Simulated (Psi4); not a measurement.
# wB97X-D/def2-TZVP (core potential, sweep point 3) run of INa (Sodium Iodide)

Aim: the vertical singlet–triplet gap of INa (Sodium Iodide) at wB97X-D/def2-TZVP (core potential, sweep point 3), from 2 runs. The job is set up through a Python script.

The calculation is run with Psi4 1.11.

## (1) Starting point

INa has 2 atoms, charge 0, and is taken as a singlet. As SMILES, `[Na][I]`. The shape comes from GFN2-xTB, which is rough for such elements, and wasn't checked as a minimum.

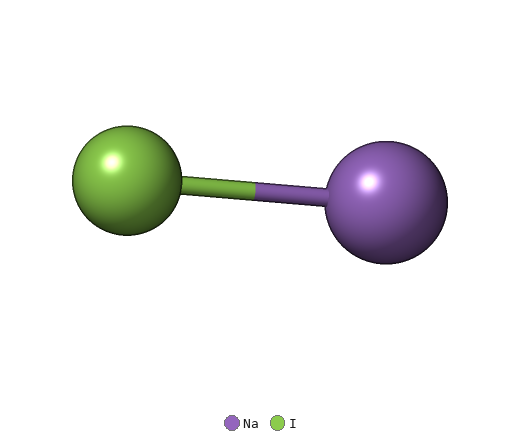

Viewed from a chosen angle; sodium purple, iodine green.

## (2) A single-point energy at wB97X-D/def2-TZVP (core potential, sweep point 3)

Contents of ina.py:

```python
import psi4

psi4.set_memory(1600000000)
psi4.set_num_threads(1)
psi4.core.set_output_file('output.dat', False)

molecule = psi4.geometry("""
Na     0.000000     0.000000     0.000000
I      0.000000     0.000000     2.803120
symmetry c1
""")

options = {'basis': 'def2-TZVP', 'puream': True, 'scf_type': 'pk', 'dft_radial_points': 99, 'dft_spherical_points': 590}
psi4.set_options(options)

e_tot, wfn = psi4.energy('WB97X-D', return_wfn=True)
print('E =', round(e_tot, 9))
```

Started as:

```console
python ina.py
```

output.dat:

```text
=> Loading Basis Set <=

    Name: DEF2-TZVP
    Role: ORBITAL
    Keyword: BASIS

    !!!  WARNING: ECP capability is in beta. Please check occupations closely.  !!!

   => WB97X-D: Empirical Dispersion <=

    Chai and Head-Gordon Dispersion Correction

        s6 =       1.000000

         ---------------------------------------------------------
                                   SCF
                              RKS Reference
                        1 Threads,   1525 MiB Core
         ---------------------------------------------------------

  ==> Geometry <==

    Molecular point group: c1
    Full point group: C_inf_v

    Geometry (in Angstrom), charge = 0, multiplicity = 1:

[... 144 lines left out ...]
   @RKS iter SAD:  -457.18023199674957   -4.57180e+02   0.00000e+00
[... 2 lines left out ...]
   @RKS iter   3:  -460.14881810424589   -1.37589e-01   3.02259e-04 ADIIS/DIIS
[... 2 lines left out ...]
   @RKS iter   6:  -460.14911354167253   -8.73113e-06   7.79485e-06 DIIS
[... 2 lines left out ...]
  Energy and wave function converged.
[... 37 lines left out ...]
    Nuclear Repulsion Energy =             51.9149137155205693
[... 2 lines left out ...]
    DFT Exchange-Correlation Energy =     -25.9239186609166055
[... 2 lines left out ...]
    Total Energy =                       -460.1491143109804511
[... 1 line left out ...]
Computation Completed

Properties will be evaluated at   0.000000,   0.000000,   0.000000 [a0]

Properties computed using the SCF density matrix

 Multipole Moments:

 ------------------------------------------------------------------------------------
     Multipole            Electronic (a.u.)      Nuclear  (a.u.)        Total (a.u.)
 ------------------------------------------------------------------------------------

 L = 1.  Multiply by 2.5417464519 to convert [e a0] to [Debye]
 Dipole X            :          0.0000000            0.0000000            0.0000000
 Dipole Y            :         -0.0000000            0.0000000           -0.0000000
 Dipole Z            :         25.1983373          -29.0206525           -3.8223151
 Magnitude           :                                                    3.8223151

 ------------------------------------------------------------------------------------

	total time  =          3 seconds =       0.05 minutes
```

The script printed:

```text
E = -460.149114311
```

It took 3.9 s on 1 thread of AMD EPYC 9R45 (Zen 5), shared host; peak memory 0.52 GiB.

## (3) The triplet

Contents of job.py:

```python
import psi4

psi4.set_memory(1600000000)
psi4.set_num_threads(1)
psi4.core.set_output_file('run.log', False)

m = psi4.geometry("""
0 3
Na     0.000000     0.000000     0.000000
I      0.000000     0.000000     2.803120
units angstrom
symmetry c1
""")

options = {'basis': 'def2-TZVP', 'reference': 'uks', 'puream': True, 'scf_type': 'pk', 'dft_radial_points': 99, 'dft_spherical_points': 590, 'maxiter': 150}
psi4.set_options(options)

e_tot, wfn = psi4.energy('wb97x-d', molecule=m, return_wfn=True)
print(f'total energy {e_tot:.8f} hartree = {e_tot * 27.211386:.5f} eV')
```

Started as:

```console
python job.py
```

run.log:

```text
=> Loading Basis Set <=

    Name: DEF2-TZVP
    Role: ORBITAL
    Keyword: BASIS

    !!!  WARNING: ECP capability is in beta. Please check occupations closely.  !!!

   => WB97X-D: Empirical Dispersion <=

    Chai and Head-Gordon Dispersion Correction

        s6 =       1.000000

         ---------------------------------------------------------
                                   SCF
                              UKS Reference
                        1 Threads,   1525 MiB Core
         ---------------------------------------------------------

  ==> Geometry <==

    Molecular point group: c1
    Full point group: C_inf_v

    Geometry (in Angstrom), charge = 0, multiplicity = 3:

[... 144 lines left out ...]
   @UKS iter SAD:  -457.18023199674957   -4.57180e+02   0.00000e+00
[... 3 lines left out ...]
   @UKS iter   4:  -460.00965533178999   -6.19774e-04   1.09513e-04 DIIS/ADIIS
[... 3 lines left out ...]
   @UKS iter   8:  -460.00991342777064   -1.47715e-06   2.81869e-06 DIIS
[... 11 lines left out ...]
   @S^2 Expected:                2.000000000E+00
[... 42 lines left out ...]
    Final Occupation by Irrep:
[... 12 lines left out ...]
    Two-Electron Energy =                 362.1931499803694123
[... 3 lines left out ...]
    Total Energy =                       -460.0099136999639882
[... 1 line left out ...]
  UHF NO Occupations:
  HONO-2 :   17  A 1.9992965
  HONO-1 :   18  A 1.0000000
  HONO-0 :   19  A 1.0000000
  LUNO+0 :   20  A 0.0007035
  LUNO+1 :   21  A 0.0003453
  LUNO+2 :   22  A 0.0002630
  LUNO+3 :   23  A 0.0000157

Computation Completed

Properties will be evaluated at   0.000000,   0.000000,   0.000000 [a0]

Properties computed using the SCF density matrix

 Multipole Moments:

 ------------------------------------------------------------------------------------
     Multipole            Electronic (a.u.)      Nuclear  (a.u.)        Total (a.u.)
 ------------------------------------------------------------------------------------

 L = 1.  Multiply by 2.5417464519 to convert [e a0] to [Debye]
 Dipole X            :          0.0000020            0.0000000            0.0000020
 Dipole Y            :         -0.0000001            0.0000000           -0.0000001
 Dipole Z            :         30.5860075          -29.0206525            1.5653550
 Magnitude           :                                                    1.5653550

 ------------------------------------------------------------------------------------

	total time  =          4 seconds =       0.07 minutes
```

The script printed:

```text
total energy -460.00991370 hartree = -12517.50733 eV
```

Run time: 4.8 s. Hardware: 1 thread of AMD EPYC 9R45 (Zen 5), shared host; peak memory 0.53 GiB.

## (4) Outcome

Level: wB97X-D/def2-TZVP (core potential, sweep point 3).

| quantity | value |
| --- | --- |
| singlet: total energy | -460.14911 Eh |
| singlet: dipole moment | 9.72 D |
| singlet: HOMO energy | -7.53 eV |
| singlet: LUMO energy | -0.53 eV |
| singlet: HOMO–LUMO gap | 6.99 eV |
| singlet: dispersion energy | -3.28 kJ/mol |
| triplet: total energy | -460.00991 Eh |
| triplet: dipole moment | 3.98 D |
| triplet: HOMO energy (highest over α and β) | -4.28 eV |
| triplet: dispersion energy | -3.28 kJ/mol |
| triplet: ⟨S²⟩ | 2.003 |
| vertical energy of the triplet above the singlet | 3.788 eV |

At this shape the triplet lies 3.79 eV (365 kJ/mol) above the singlet.
